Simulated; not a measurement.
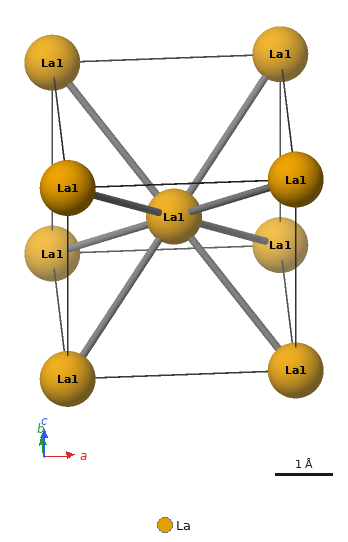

The input geometry (ball-and-stick view of the cell 2 times as large as that of the calculation, set on its symmetry axes, seen at an oblique angle; atoms are numbered from 1 in the order of the input). An atom can appear more than once, as a periodic image. Near neighbours in the periodic cell (some may lie outside the picture): La has 8 La at 3.48 Å.

Geometry relaxation of La

The run: geometry relaxation of La (1 atom in the cell). Method and program: DFT, LDA, PAW with the program's default frozen-core files, scalar-relativistic, no spin polarisation.

The structure was built on a prototype by a generator; it need not be a known phase. It belongs to a series of runs on one base structure; here: cell relaxed at zero pressure. Figures and captions count atoms from 1; the log counts them from 0 in places.

## Input file
```yaml
crystal:
  lattice:
    - [-2.0084641287, 2.0084641287, 2.0084641287]
    - [2.0084641287, -2.0084641287, 2.0084641287]
    - [2.0084641287, 2.0084641287, -2.0084641287]
  atoms:
    - { symbol: La, position: [0.0, 0.0, 0.0] }
kpoints:
  mp_grid: { grid: [17, 17, 17] }
scf:
  occupations: { method: fermi_dirac, width: 0.1 }
hamiltonian:
  xc: lda
  pseudopotentials: { kind: paw }
output:
  forces: true
  stress: true
  write_density: true
  write_potential: true
  elf: true
  volumetric_format: npy
relax:
  f_tol: 0.005
  max_steps: 40
  cell: {}
```

Run as:
```bash
dft run input.yaml --threads 1 --pin off --max-ram 3584MiB --backend cpu --events-out ev --progress --plain --runs-dir out
```

## Log
```
Engine: dft, x86_64-unknown-linux-gnu
Pseudopotentials: kind: paw
Pseudopotential: La, paw, valence charge 11, recommended cutoff 420 eV (normal), La.paw
Functional definition: SPW92
  exchange = slater_x
  correlation = pw_c
Crystal: 1 atoms, lattice volume = 32.408 Å³
Basis set: ecut = 420 eV, 627 PW (Γ)
Bands: 10, of which v1, the nominal top of the filled ones, is band 6 counted from 1 (5 counted from 0)
Symmetry: 48 space group operations
Space group: Im-3m (ITA 229), of the structure as read, at distance tolerance 3.2e-5 Å
k-points: 165 of 4913
Non-local potential: La, projectors of the file, l = 0: 3, l = 1: 2, l = 2: 2, l = 3: 3
PAW form: soft (Blöchl's): semilocal exchange-correlation on the pseudo side does not see the compensation charge
PAW frozen core: La, regenerated for the run's functional, and the local potential with it (the file was generated under x = pbe(κ = 0.804, μ = 0.2195149727645171), c = pbe(β = 0.06672455060314922))
PAW one-centre angular grid: La, 590 points (default); XC on 64 Gauss nodes
Initial density: superposition of atomic densities (neutral atoms: chi_scale 0, normalization atom), corrected by the library's trained network
Initial wavefunctions: pseudopotential atomic-orbital guess
Functional: x = slater, c = lda
SCF iter   1: F=—  HF=-6076.043612 eV  |F-HF|=—  |Δ(HF+E_count)|=         —  Δρ=3.92e-3  dr2=2.36e-3  ethr=1.77e-3  ⟨swp⟩=4.4  Hψ=7881  notcnv=0
preconditioner: auto → Kerker (q_TF=auto, 2.279 Å⁻¹)  [metal: Δε(μ)=0.006 eV  Ē_g=12.619 eV  σ=0.100 eV  W_gap=0.01  n_scr=12 (ndim 8)  ℏωp=19.6 eV  f_vac=0.000  D(μ)=2.62/eV (n_scr^D=18)]
SCF iter   2: F=—  HF=-6076.043304 eV  |F-HF|=—  |Δ(HF+E_count)|=   3.08e-4  Δρ=2.02e-3  dr2=6.04e-4  ethr=2.14e-5  ⟨swp⟩=2.0  Hψ=4618  notcnv=0
SCF iter   3: F=—  HF=-6076.043453 eV  |F-HF|=—  |Δ(HF+E_count)|=   1.49e-4  Δρ=3.51e-4  dr2=2.29e-5  ethr=5.49e-6  ⟨swp⟩=2.9  Hψ=2950  notcnv=0
SCF iter   4: F=—  HF=-6076.043469 eV  |F-HF|=—  |Δ(HF+E_count)|=   1.60e-5  Δρ=5.95e-5  dr2=1.21e-6  ethr=2.08e-7  ⟨swp⟩=2.0  Hψ=2573  notcnv=0
iter 5 did not close the SCF: its close was put off for the readings that it lacked (scf_convergence_deferred on its scf_iter line)
SCF iter   5: F=-6076.043469 eV  HF=-6076.043469 eV  |F-HF|=3.91e-8  |Δ(HF+E_count)|=   6.03e-8  Δρ=1.83e-5  dr2=9.98e-8  ethr=1.10e-8  ⟨swp⟩=1.9  Hψ=2214  notcnv=0
SCF iter   6: F=-6076.043469 eV  HF=-6076.043469 eV  |F-HF|=5.02e-10  |Δ(HF+E_count)|=   2.74e-8  Δρ=1.75e-6  dr2=1.14e-9  ethr=9.08e-10  ⟨swp⟩=6.0  Hψ=8873  notcnv=0
SCF 1 converged in 6 iterations: F = -6076.043469 eV  dr2 = 1.14e-9
  greatest PAW one-centre occupation: 0.975 electrons in one spin orbital (limit 2), on the La atom at site 0 (counted from 0), in its partial waves of l = 0
relax step   1: F+E_penalty+E_count = -6076.04346873 eV  Δ(F+E_penalty+E_count) = +0.000e0 eV  max|allowed force component| = 0.000e0 eV/Å  Δτ_max = 0.0000 Å  P = +0.726 GPa  Ω = 32.408 Å³  (6 SCF iters, dr2 threshold 1.00e-7 eV, accepted)
Crystal: 1 atoms, lattice volume = 32.949 Å³
Initial density: handed on by an earlier stage of this run
Initial wavefunctions: those handed on with the density
iter 1 solved again at ethr=2.44e-6 eV; its pass at ethr=3.10e-3 eV (dr2=2.69e-4 eV) is discarded
SCF iter   1: F=—  HF=-6076.045156 eV  |F-HF|=—  |Δ(HF+E_count)|=         —  Δρ=8.56e-4  dr2=2.98e-4  ethr=2.44e-6  ⟨swp⟩=2.1  Hψ=16545  notcnv=0
preconditioner: auto → Kerker (q_TF=auto, 2.272 Å⁻¹)  [metal: Δε(μ)=0.010 eV  Ē_g=12.640 eV  σ=0.100 eV  W_gap=0.03  n_scr=12 (ndim 8)  ℏωp=19.4 eV  f_vac=0.000  D(μ)=2.63/eV (n_scr^D=18)]
SCF iter   2: F=—  HF=-6076.045066 eV  |F-HF|=—  |Δ(HF+E_count)|=   9.02e-5  Δρ=4.23e-4  dr2=7.57e-5  ethr=2.44e-6  ⟨swp⟩=1.9  Hψ=2121  notcnv=0
SCF iter   3: F=—  HF=-6076.045032 eV  |F-HF|=—  |Δ(HF+E_count)|=   3.32e-5  Δρ=5.29e-5  dr2=5.84e-7  ethr=6.88e-7  ⟨swp⟩=2.4  Hψ=2634  notcnv=0
SCF iter   4: F=-6076.045033 eV  HF=-6076.045033 eV  |F-HF|=4.29e-9  |Δ(HF+E_count)|=   9.60e-8  Δρ=7.10e-6  dr2=1.76e-8  ethr=9.09e-10  ⟨swp⟩=8.5  Hψ=9063  notcnv=0
SCF 2 converged in 4 iterations: F = -6076.045033 eV  dr2 = 1.76e-8
  Residual-converged pass: ⟨swp⟩=1.0  Hψ=2312  notcnv=0  max |occ|·‖R‖ = 7.0e-9 eV (tolerance 1.0e-8 eV)  dr2=1.76e-8  dr2_onsite=3.83e-9  max |Δocc| = 1.0e-10
relax step   2: F+E_penalty+E_count = -6076.04503255 eV  Δ(F+E_penalty+E_count) = -1.564e-3 eV  max|allowed force component| = 0.000e0 eV/Å  Δτ_max = 0.0000 Å  P = +0.214 GPa  Ω = 32.949 Å³  energy of the carried Pulay correction = -1.540e-5 eV  (4 SCF iters, dr2 threshold 1.00e-7 eV, accepted)
Crystal: 1 atoms, lattice volume = 33.181 Å³
iter 1 solved again at ethr=4.43e-7 eV; its pass at ethr=3.10e-3 eV (dr2=4.87e-5 eV) is discarded
SCF iter   1: F=—  HF=-6076.045204 eV  |F-HF|=—  |Δ(HF+E_count)|=         —  Δρ=3.55e-4  dr2=5.26e-5  ethr=4.43e-7  ⟨swp⟩=2.1  Hψ=16626  notcnv=0
preconditioner: auto → Kerker (q_TF=auto, 2.270 Å⁻¹)  [metal: Δε(μ)=0.008 eV  Ē_g=12.639 eV  σ=0.100 eV  W_gap=0.02  n_scr=12 (ndim 8)  ℏωp=19.3 eV  f_vac=0.000  D(μ)=2.64/eV (n_scr^D=18)]
SCF iter   2: F=—  HF=-6076.045188 eV  |F-HF|=—  |Δ(HF+E_count)|=   1.58e-5  Δρ=1.76e-4  dr2=1.35e-5  ethr=4.43e-7  ⟨swp⟩=1.8  Hψ=2057  notcnv=0
SCF iter   3: F=—  HF=-6076.045182 eV  |F-HF|=—  |Δ(HF+E_count)|=   5.83e-6  Δρ=2.25e-5  dr2=1.05e-7  ethr=1.22e-7  ⟨swp⟩=2.4  Hψ=2621  notcnv=0
SCF iter   4: F=-6076.045182 eV  HF=-6076.045182 eV  |F-HF|=1.53e-9  |Δ(HF+E_count)|=   1.74e-8  Δρ=3.21e-6  dr2=4.20e-9  ethr=9.09e-10  ⟨swp⟩=7.7  Hψ=8560  notcnv=0
SCF 3 converged in 4 iterations: F = -6076.045182 eV  dr2 = 4.20e-9
relax step   3: F+E_penalty+E_count = -6076.04518194 eV  Δ(F+E_penalty+E_count) = -1.494e-4 eV  max|allowed force component| = 0.000e0 eV/Å  Δτ_max = 0.0000 Å  P = +0.003 GPa  Ω = 33.181 Å³  energy of the carried Pulay correction = -2.192e-5 eV  (4 SCF iters, dr2 threshold 1.00e-7 eV, accepted)
Initial wavefunctions: pseudopotential atomic-orbital guess (no wavefunctions were taken with the density)
iter 1 solved again at ethr=4.93e-8 eV; its pass at ethr=3.10e-3 eV (dr2=5.42e-6 eV) is discarded
SCF iter   1: F=—  HF=-6076.045209 eV  |F-HF|=—  |Δ(HF+E_count)|=         —  Δρ=9.50e-6  dr2=7.77e-9  ethr=4.93e-8  ⟨swp⟩=3.0  Hψ=13757  notcnv=0
preconditioner: auto → Kerker (q_TF=auto, 2.270 Å⁻¹)  [metal: Δε(μ)=0.008 eV  Ē_g=12.642 eV  σ=0.100 eV  W_gap=0.02  n_scr=12 (ndim 8)  ℏωp=19.3 eV  f_vac=0.000  D(μ)=2.63/eV (n_scr^D=18)]
SCF iter   2: F=—  HF=-6076.045209 eV  |F-HF|=—  |Δ(HF+E_count)|=   9.49e-8  Δρ=5.21e-6  dr2=2.29e-9  ethr=7.06e-11  ⟨swp⟩=2.5  Hψ=2585  notcnv=0
SCF iter   3: F=—  HF=-6076.045209 eV  |F-HF|=—  |Δ(HF+E_count)|=  7.11e-10  Δρ=5.27e-7  dr2=6.33e-11  ethr=2.08e-11  ⟨swp⟩=2.4  Hψ=2694  notcnv=0
SCF iter   4: F=-6076.045209 eV  HF=-6076.045209 eV  |F-HF|=9.09e-13  |Δ(HF+E_count)|=  4.55e-12  Δρ=1.17e-7  dr2=2.34e-12  ethr=1.00e-12  ⟨swp⟩=5.8  Hψ=6368  notcnv=0
SCF 4 converged in 4 iterations: F = -6076.045209 eV  dr2 = 2.34e-12
relax step   4: F+E_penalty+E_count = -6076.04520871 eV  Δ(F+E_penalty+E_count) = -2.678e-5 eV  max|allowed force component| = 0.000e0 eV/Å  Δτ_max = 0.0000 Å  P = +0.005 GPa  Ω = 33.181 Å³  stress off target by 4.95e-3 GPa  SCF on the basis re-selected at this cell (its energy is not comparable with the rows above)  (4 SCF iters)
```

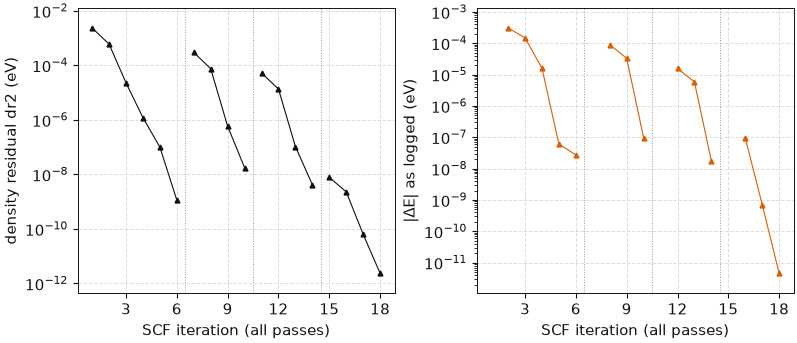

Convergence of the self-consistent field: density residual dr2 and size of the energy change against the SCF iteration. The dotted lines part the SCF passes of the relaxation: geometry steps, rejected trials and re-solves on a re-selected basis. The passes take 6, 4, 4 and 4 iterations.

```
basis re-selected at this cell: Δ(F+E_penalty+E_count) = -2.678e-5 eV, ΔP = +0.002 GPa vs the last step (what re-selecting the basis moved, of the pressure what is left beyond the Pulay correction that the steps carried, after the strain that the cell walked since its last selection, with what the two solves' SCF thresholds leave and, on support functions, any second-order correction that the steps lacked; it is no measure of the basis error at this ecutwfc). This SCF's stress stands 4.95e-3 GPa from its target on what of the cell is left free (relax.cell.stress_tol is 5.00e-2 GPa) and its largest allowed force component is 0.00e0 eV/Å (relax.f_tol is 5.00e-3 eV/Å): within both
SCF converged after 4 iterations
Free energy (F): -6076.045209 eV
Harris-Foulkes:  -6076.045209 eV  (|F-HF|=9.09e-13)
Internal energy: -6075.963608 eV  (E = F + TS)
E sigma→0 (E₀):  -6076.004408 eV
Entropy (-TS):   -0.081601 eV (-81.601 meV/atom)
Fermi energy:    12.241694 eV
--- Per-component energies (eV) ---
  E_band       = -30.103203
  E_kinetic    = 195.243087
  E_local      = -299.685211  (includes V_loc(G=0)·N_el)
  E_nonlocal   = 98.564677
  E_hartree    = 95.278885
  E_xc         = -139.183932
  E_vxc        = -148.510754  (∫ρ·V_xc dr)
  E_paw        = -5243.414421  (= ΣΔE_a)
  E_vpaw       = -66.272761  (= ΣTr[D̂ρ^β])
  E_aug_tail   = -0.000000  (compensation charges beyond the density's cutoff)
  E_ewald      = -783.089408
  E_core_change = 0.322716  (= ΣΔE_core)
  E_smearing   = -0.081601  (= −TS)
  E_closure    = -0.000000  (closes the sum)
  Σ components = -6076.045209   (vs F -6076.045209, Δ=0.00e0)
--- Forces (eV/Å), atoms counted from 1 ---
  atom   1  La    -0.00000000    -0.00000000    -0.00000000
  max |Σ_I F_I| component: 1.31e-31 eV/Å
--- Stress (GPa, compression-positive) ---
        0.004955      -0.000000      -0.000000
       -0.000000       0.004955       0.000000
        0.000000       0.000000       0.004955
  P = ⅓ Tr σ = 0.0050 GPa (0.050 kbar)
--- Band table (eV; the first three rows and the last of 165) ---
  k-point 0: bands = ["-20.5163", "-3.1316", "-3.1316", "-3.1316", "9.1521", "13.7533", "13.7533", "13.7533", "13.8370", "13.8370"]
  k-point 1: bands = ["-20.5058", "-3.2077", "-3.1532", "-3.1327", "9.2840", "13.5181", "13.5275", "13.7488", "13.8771", "14.0153"]
  k-point 2: bands = ["-20.4759", "-3.4195", "-3.2144", "-3.1360", "9.6462", "13.2175", "13.2319", "13.7381", "13.9639", "14.1720"]
  k-point 164: bands = ["-19.9765", "-4.4100", "-4.3959", "-4.3959", "10.0791", "10.1181", "13.9287", "14.1601", "14.1601", "14.1616"]
--- Relaxed structure (3 steps of the walk, 3 accepted, 1 SCFs on fresh bases) ---
  F+E_penalty+E_count = -6076.04520871 eV   max|allowed force component| = 0.000e0 eV/Å   (the final SCF, on the basis selected at the relaxed cell)
  cell:  # Å, volume = 33.1808 Å³
    - [-2.0243040531494323, 2.0243040531494323, 2.0243040531494323]
    - [2.0243040531494323, -2.0243040531494323, 2.0243040531494323]
    - [2.0243040531494323, 2.0243040531494323, -2.0243040531494323]
  atoms:
    - { symbol: La, position: [0.0, 0.0, 0.0] }
```

## File rho_z.tsv
```
# z_ang	rho[e/angstrom^3]
# format = dft-planar-average/11
# lattice	-2.024304053	2.024304053	2.024304053
# lattice	2.024304053	-2.024304053	2.024304053
# lattice	2.024304053	2.024304053	-2.024304053
# sites	1
# site	57	0.000000000	0.000000000	0.000000000
0.000000	5.386886e-1
0.146092	5.340025e-1
0.292183	5.194930e-1
0.438275	4.934728e-1
0.584366	4.534202e-1
0.730458	3.987374e-1
0.876549	3.339280e-1
1.022641	2.682483e-1
1.168732	2.113187e-1
1.314824	1.686970e-1
1.460916	1.409738e-1
1.607007	1.259425e-1
1.753099	1.212448e-1
1.899190	1.259425e-1
2.045282	1.409738e-1
2.191373	1.686970e-1
2.337465	2.113187e-1
2.483557	2.682483e-1
2.629648	3.339280e-1
2.775740	3.987374e-1
2.921831	4.534202e-1
3.067923	4.934728e-1
3.214014	5.194930e-1
3.360106	5.340025e-1
```

## File v_z.tsv
```
# z_ang	v_es[eV]	v_tot[eV]
# format = dft-planar-average/11
# xc	lda
# density_cutoff_ev	1680
# datasets	La=:simpson_from_first_knot:soft:shift=-2456220
# lattice	-2.024304053	2.024304053	2.024304053
# lattice	2.024304053	-2.024304053	2.024304053
# lattice	2.024304053	2.024304053	-2.024304053
# sites	1
# site	57	0.000000000	0.000000000	0.000000000
0.000000	-4.105609e-1	-1.249342e1
0.146092	-3.801139e-1	-1.241918e1
0.292183	-1.706064e-1	-1.208042e1
0.438275	4.574097e-1	-1.123069e1
0.584366	1.661170e0	-9.694123e0
0.730458	3.430452e0	-7.479953e0
0.876549	5.552596e0	-4.836594e0
1.022641	7.681343e0	-2.168085e0
1.168732	9.481232e0	1.389897e-1
1.314824	1.077871e1	1.873567e0
1.460916	1.163488e1	3.064240e0
1.607007	1.212163e1	3.759099e0
1.753099	1.227834e1	3.986216e0
1.899190	1.212163e1	3.759099e0
2.045282	1.163488e1	3.064240e0
2.191373	1.077871e1	1.873567e0
2.337465	9.481232e0	1.389897e-1
2.483557	7.681343e0	-2.168085e0
2.629648	5.552596e0	-4.836594e0
2.775740	3.430452e0	-7.479953e0
2.921831	1.661170e0	-9.694123e0
3.067923	4.574097e-1	-1.123069e1
3.214014	-1.706064e-1	-1.208042e1
3.360106	-3.801139e-1	-1.241918e1
```

## Trajectory as extended XYZ (Å, eV, eV/Å), 4 frames, from step=1 to step=4
```
1
Lattice="-2.0085 2.0085 2.0085 2.0085 -2.0085 2.0085 2.0085 2.0085 -2.0085" Properties=species:S:1:pos:R:3:forces:R:3 step=1 energy=-6076.04347 pressure_GPa=0.73
La    0.0000    0.0000    0.0000    0.0000   0.0000   0.0000
1
Lattice="-2.0196 2.0196 2.0196 2.0196 -2.0196 2.0196 2.0196 2.0196 -2.0196" Properties=species:S:1:pos:R:3:forces:R:3 step=2 energy=-6076.04503 pressure_GPa=0.21
La    0.0000    0.0000    0.0000    0.0000   0.0000   0.0000
1
Lattice="-2.0243 2.0243 2.0243 2.0243 -2.0243 2.0243 2.0243 2.0243 -2.0243" Properties=species:S:1:pos:R:3:forces:R:3 step=3 energy=-6076.04518 pressure_GPa=0.00
La    0.0000    0.0000    0.0000    0.0000   0.0000   0.0000
1
Lattice="-2.0243 2.0243 2.0243 2.0243 -2.0243 2.0243 2.0243 2.0243 -2.0243" Properties=species:S:1:pos:R:3:forces:R:3 step=4 energy=-6076.04521 pressure_GPa=0.00
La    0.0000    0.0000    0.0000    0.0000   0.0000   0.0000
```

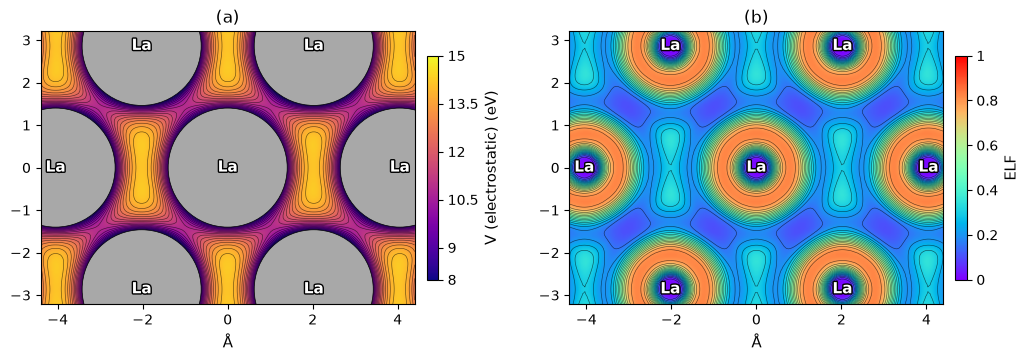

(a) electrostatic potential (local pseudopotential plus Hartree) felt by an electron; (b) ELF on the (101) plane of the conventional cell. Grey discs, where drawn, cover atomic cores. The section cuts through La sites. La–La (3.51 Å): the ELF is about 0.10 at the midpoint (no shared electron pair). The strong features right at La lie inside the PAW spheres (semicore, d or f shells) and say nothing about bonding. Outside the cores the potential energy rises away from the atoms and is highest about 2.1 Å from the nearest atoms; outside the discs it spans about 6 eV, and its zero is arbitrary. In a PAW calculation such maps are meaningful between the atoms, not at the nuclei.

## Results in brief

- outcome: converged
- space group (tolerance 0.01 Å): Im-3m (229)
- electrons treated: 11
- free energy: −6076.0452 eV
- Fermi energy: 12.242 eV
- pressure: 0.00 GPa
- final volume: 33.18 Å³
- largest force (length of the vector) at the end: under 0.001 eV/Å
- final cell: a = 3.506 Å, b = 3.506 Å, c = 3.506 Å, α = 109.47°, β = 109.47°, γ = 109.47°
- hardware: 1 thread of Intel Xeon (Granite Rapids), 32 GiB of memory available, shared host
- wall time: 6.2 s
- peak memory: 0.42 GiB
